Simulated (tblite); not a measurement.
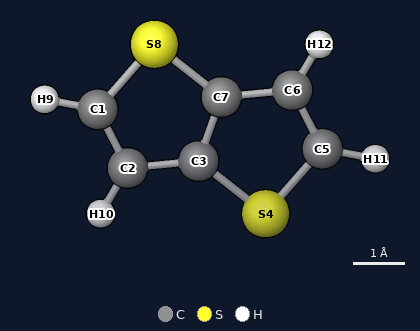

The starting structure (ball-and-stick view, seen at a tilt; atoms are numbered from 1 in the order of the input).

## Molecular dynamics of C₆H₄S₂

The run: molecular dynamics of C₆H₄S₂ (thieno[3,2-b]thiophene), SMILES c1cc2sccc2s1. Method and program: GFN2-xTB Langevin dynamics, gas phase (tblite 0.8.0).

The program's output
```
t/fs     T/K   E - E0/eV
     0.0    250.5     0.0000
   525.0    171.4     0.2072
  1050.0    161.4     0.3836
  1575.0    162.4     0.2234
  2100.0    163.6     0.2941
  2625.0    157.1     0.2630
  3150.0    138.6     0.3314
  3675.0    168.3     0.1969
  4200.0    157.5     0.2579
  4725.0    213.9     0.1798
  5250.0    213.4     0.2757
  5775.0    139.6     0.2952
  6300.0    180.2     0.1896
  6825.0    198.2     0.3036
  7350.0    157.7     0.2418
  7875.0    215.9     0.2083
  8400.0    117.1     0.2435
  8925.0     99.7     0.3044
  9450.0    214.7     0.2854
  9975.0    177.6     0.3372
 10500.0    271.9     0.2259
 11025.0    222.9     0.3989
 11550.0    299.7     0.2996
 12075.0    182.6     0.1706
 12600.0    185.5     0.2877
```

Trajectory as extended XYZ (Å, eV, eV/Å), 9 of the 25 frames kept, from step=0 to step=8400
```
12
Properties=species:S:1:pos:R:3:forces:R:3 step=0 time_fs=0.0 energy=-581.07551 temperature=250.5
C    -2.1745    0.3957    0.4908   -0.0010   0.0000   0.0000
C    -1.6920   -0.3700   -0.5198    0.0010  -0.0010  -0.0010
C    -0.2817   -0.3800   -0.5170    0.0020   0.0020   0.0010
S     0.9419   -1.1219   -1.4851   -0.0010   0.0000   0.0000
C     2.1752   -0.3967   -0.5078    0.0010   0.0000   0.0000
C     1.6928    0.3701    0.5021   -0.0010   0.0010   0.0010
C     0.2824    0.3813    0.4987    0.0010  -0.0030   0.0010
S    -0.9413    1.1219    1.4677    0.0010  -0.0020  -0.0030
H    -3.1998    0.5890    0.7365   -0.0010   0.0020   0.0010
H    -2.3030   -0.8982   -1.2278   -0.0030  -0.0010   0.0000
H     3.2004   -0.5920   -0.7524    0.0010   0.0000  -0.0020
H     2.3045    0.8979    1.2099    0.0010   0.0010   0.0020
12
Properties=species:S:1:pos:R:3:forces:R:3 step=1050 time_fs=1575.0 energy=-580.85214 temperature=162.4
C    -1.6558    1.1118   -1.7179   -1.4640   0.6970  -0.4590
C    -0.7797    0.2664   -2.2687    0.6100  -1.3210  -1.5330
C     0.2822   -0.0597   -1.4111   -0.3540   0.8020   0.3030
S     1.6258   -1.1176   -1.4090   -0.1010  -0.6120  -0.1160
C     1.8821   -0.7943    0.2658    0.5150   0.6440   0.0340
C     1.1751    0.2797    0.7116   -0.3770  -0.5610   0.6150
C     0.1793    0.6509   -0.2163    0.7600  -0.5120   0.2540
S    -1.2322    1.6010   -0.1138   -0.3490   0.4190  -0.1690
H    -2.5809    1.4448   -2.2208    0.7600  -0.0830   0.6950
H    -0.8610   -0.2061   -3.2562   -0.1460   0.4530   0.5090
H     2.6502   -1.3391    0.7792    0.0910   0.1180  -0.0220
H     1.2233    0.6620    1.7193    0.0550  -0.0440  -0.1100
12
Properties=species:S:1:pos:R:3:forces:R:3 step=2100 time_fs=3150.0 energy=-580.74412 temperature=138.6
C    -1.8972    0.3016   -1.7979    0.4820  -0.2280  -0.3520
C    -0.7670   -0.3376   -2.2711   -1.3150  -0.0100  -0.2210
C     0.1158   -0.7569   -1.2679   -1.1000   1.0340   1.9940
S     1.6318   -1.5740   -1.0586   -0.1900   0.6870   0.6750
C     1.6280   -1.1982    0.6771   -1.3400  -0.1570  -0.5820
C     0.4538   -0.6418    1.1142    0.1880   0.0550  -2.0410
C    -0.4033   -0.3080   -0.0117    0.9860  -0.7620   0.8790
S    -1.9716    0.4960   -0.0785    1.4690  -0.6540  -0.5800
H    -2.7093    0.6992   -2.3932    0.2830  -0.1770   0.1350
H    -0.7351   -0.6194   -3.3025    0.3540   0.0990  -0.2800
H     2.4202   -1.5556    1.2868    0.3230  -0.1410   0.0680
H     0.2426   -0.4610    2.1389   -0.1400   0.2540   0.3060
12
Properties=species:S:1:pos:R:3:forces:R:3 step=3150 time_fs=4725.0 energy=-580.89572 temperature=213.9
C    -2.6301   -1.2833   -2.6347   -1.7400   0.0930  -0.7410
C    -1.3795   -1.7223   -2.8554    0.4120   0.3070   0.8000
C    -0.5643   -1.4105   -1.7176    0.0600  -0.4620  -1.0140
S     1.1281   -1.5344   -1.3953    0.0520  -0.1150   0.0540
C     0.8948   -0.7745    0.1616    1.5040  -0.8750  -1.1460
C    -0.3694   -0.5013    0.4123   -1.9090   1.0470   0.2540
C    -1.2252   -0.8131   -0.6765   -0.7800   0.3080   0.2190
S    -2.9280   -0.5377   -1.0927    1.0900  -0.3310   0.1080
H    -3.5007   -1.3431   -3.3314    0.9860   0.0090   0.7680
H    -1.0755   -2.2243   -3.7469    0.2260  -0.0350  -0.1100
H     1.7741   -0.6275    0.7285    0.3340   0.1180   0.4810
H    -0.6790    0.0632    1.2658   -0.2360  -0.0660   0.3270
12
Properties=species:S:1:pos:R:3:forces:R:3 step=4200 time_fs=6300.0 energy=-580.88592 temperature=180.2
C    -3.3974   -0.6157   -1.9837    0.7960  -0.1270  -0.6580
C    -2.4301   -0.6159   -2.9704   -0.7120   0.1190   0.4440
C    -1.1338   -0.4615   -2.4488    0.7240   0.0240  -0.0300
S     0.5612   -0.3405   -2.9881   -1.3490  -0.0350  -0.4560
C     1.0919   -0.0683   -1.3858   -1.0530  -0.1820   0.8650
C     0.0854   -0.1223   -0.4507    0.7060   0.0960  -0.6430
C    -1.1528   -0.3388   -1.0774    0.1000  -0.2520   0.8870
S    -2.7183   -0.5716   -0.3881   -0.1410   0.4390  -0.3290
H    -4.4701   -0.6137   -2.0843    0.2610  -0.2040  -0.0980
H    -2.6290   -0.6851   -4.0141   -0.2170   0.0030  -0.3340
H     2.1273    0.0855   -1.2595    0.6110   0.1160   0.2760
H     0.1643    0.0217    0.6071    0.2750   0.0020   0.0750
12
Properties=species:S:1:pos:R:3:forces:R:3 step=5250 time_fs=7875.0 energy=-580.86726 temperature=215.9
C    -3.2589   -1.7325   -1.7677   -1.0440  -0.1450  -0.3720
C    -2.5613   -1.8986   -2.9365   -0.2540  -0.0020   1.5210
C    -1.2279   -1.5300   -2.6564    0.2160  -0.7800  -1.3420
S     0.2370   -1.7708   -3.5429    0.3530   0.7610  -0.0970
C     1.1254   -0.9041   -2.2935    0.4820  -0.8210  -1.3430
C     0.3843   -0.6478   -1.2197   -0.4160   0.6070   1.3320
C    -0.9685   -1.0380   -1.4119    0.0970   0.5400   1.1500
S    -2.4060   -1.0480   -0.4230    0.3010  -0.1190  -0.6610
H    -4.3125   -1.9636   -1.6117    0.4290   0.1770  -0.0960
H    -2.9865   -2.2968   -3.8423    0.2630   0.0800   0.1410
H     2.1652   -0.7134   -2.4754   -0.0120  -0.0480   0.1050
H     0.7971   -0.1548   -0.3361   -0.4160  -0.2520  -0.3380
12
Properties=species:S:1:pos:R:3:forces:R:3 step=6300 time_fs=9450.0 energy=-580.79012 temperature=214.7
C    -1.5001   -4.2992   -2.7089    0.0190   0.2840  -0.7690
C    -0.9199   -3.3141   -3.4581    0.5570   0.6200   0.5840
C    -0.9651   -2.0924   -2.7083    0.2840  -0.4110  -0.2150
S    -0.2931   -0.5237   -2.9055   -0.1590   0.3190  -0.0430
C    -0.9532   -0.0108   -1.3584    0.8690  -0.4840  -1.6700
C    -1.5938   -1.0069   -0.7250    0.7440   0.5270  -0.9350
C    -1.5865   -2.1792   -1.4642    0.0410  -0.5650  -0.8370
S    -2.1551   -3.7608   -1.1952   -0.2750  -0.8650   0.0030
H    -1.6794   -5.3009   -3.0451    0.0380  -0.1230   0.2120
H    -0.3255   -3.3975   -4.3910   -0.8830  -0.1170   0.8450
H    -0.6753    0.9748   -1.1382   -0.1250   0.8060   0.6380
H    -1.9422   -0.8514    0.2183   -1.1090   0.0080   2.1880
12
Properties=species:S:1:pos:R:3:forces:R:3 step=7350 time_fs=11025.0 energy=-580.67659 temperature=222.9
C     0.0345   -3.8896   -1.3698   -0.6430   0.0150   1.5290
C    -0.0279   -3.3123   -2.5682    0.8860  -0.0320   0.1790
C     0.0312   -1.9352   -2.3950   -0.7240   0.5720  -0.4240
S     0.0980   -0.6307   -3.4762   -0.1990   1.4360  -0.2370
C    -0.1905    0.5212   -2.1786    0.4930  -0.9080   1.4620
C    -0.2720   -0.1095   -0.9369    0.1690  -0.4520  -2.5670
C    -0.1854   -1.5272   -1.0994    0.0750   1.5950   0.9350
S    -0.1969   -2.8493   -0.0034    0.1300   0.1330  -0.1450
H     0.0340   -4.8821   -1.0897    0.0540  -1.8150   0.0400
H     0.0890   -3.8788   -3.4364    0.0690  -0.3440  -1.1960
H    -0.0894    1.5962   -2.2704   -0.1900  -0.4810  -0.4290
H    -0.4218    0.4256   -0.0486   -0.1190   0.2810   0.8550
12
Properties=species:S:1:pos:R:3:forces:R:3 step=8400 time_fs=12600.0 energy=-580.78782 temperature=185.5
C    -0.5800   -3.7299   -0.0870    0.4850  -1.2850   0.9790
C    -0.6788   -3.6800   -1.4072   -0.1810   0.2270  -3.1270
C    -0.9207   -2.3848   -1.9648   -0.1160   0.2360   1.1990
S    -1.2451   -1.6496   -3.5075    0.2310  -0.0780   0.5050
C    -1.3438   -0.0813   -2.7504    0.1450  -0.3860  -0.0880
C    -1.1642   -0.1273   -1.3928   -0.3880   0.5180  -1.5500
C    -0.9665   -1.4204   -0.9380    0.1840  -1.1430  -0.4780
S    -0.7380   -2.1747    0.5888   -0.0150   0.8050   1.3270
H    -0.3501   -4.6629    0.4742   -0.3200   1.2670  -0.2650
H    -0.5413   -4.4747   -2.1135   -0.0660  -0.5200   0.1790
H    -1.4928    0.7696   -3.4067    0.0140  -0.2920   0.4120
H    -1.2136    0.7758   -0.8633    0.0270   0.6510   0.9070
```

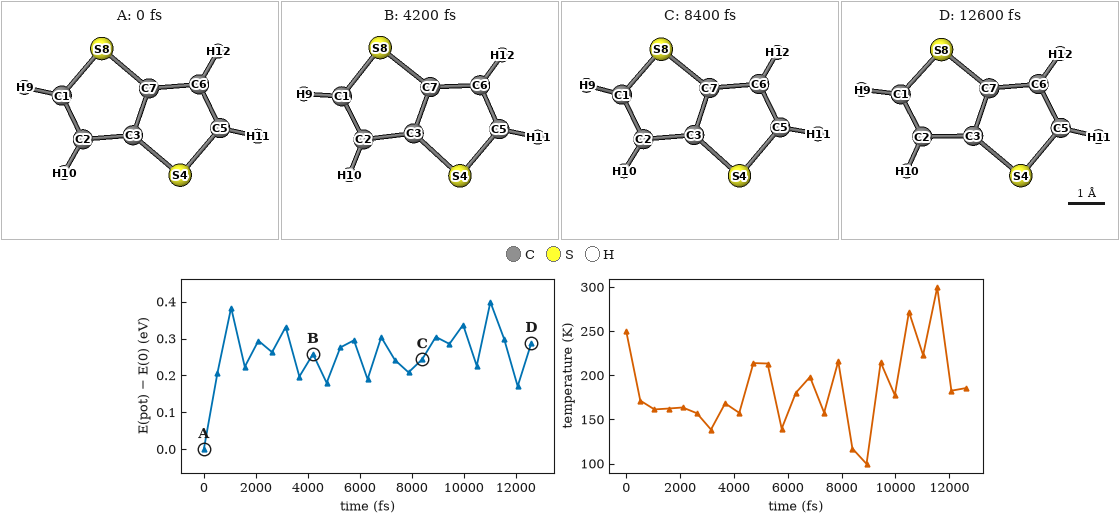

Frames of the molecular dynamics (ball-and-stick, seen on its broad side) above the curves, on which the letters mark them. The trajectory kept here has 25 frames over 12600 fs. The temperature starts at 250 K, ranges from 100 to 300 K and averages 194 K over the second half. The potential energy ends 0.288 eV above its first value. After an unweighted best fit of the last frame on the first, the root-mean-square displacement is 0.07 Å, and H10 has moved furthest (0.11 Å).

The run was set up as follows.

Input
```
{"job": {"dt": 1.5, "steps": 8000, "equilibration": 400, "friction": 0.005, "h_mass": 4.0, "temperature": 200, "xc": "GFN2-xTB", "basis": "xTB", "kind": "md"}, "charge": 0, "multiplicity": 1}
C     -2.174545     0.395747     0.490783
C     -1.692007    -0.369977    -0.519792
C     -0.281679    -0.380008    -0.517001
S      0.941902    -1.121858    -1.485100
C      2.175208    -0.396657    -0.507759
C      1.692810     0.370110     0.502111
C      0.282409     0.381310     0.498709
S     -0.941347     1.121886     1.467723
H     -3.199835     0.588987     0.736509
H     -2.303024    -0.898219    -1.227779
H      3.200387    -0.591983    -0.752364
H      2.304513     0.897917     1.209854
```

The first line tells a small driver script what to run in tblite; the rest is the geometry in Å.

Launch command:
```bash
OMP_NUM_THREADS=1 python <driver script> task.json out
```

Results in brief

```json
{"quantity": "outcome", "value": "finished"}
{"quantity": "mean temperature over the second half", "value": "194 K"}
{"quantity": "trajectory", "value": "25 frames kept, 12600 fs"}
{"quantity": "hardware", "value": "1 CPU thread, shared host"}
{"quantity": "wall time", "value": "60 s"}
{"quantity": "peak memory", "value": "0.46 GiB"}
```

Hardware used: one thread of AMD EPYC 7B13. The machine was shared with other jobs.
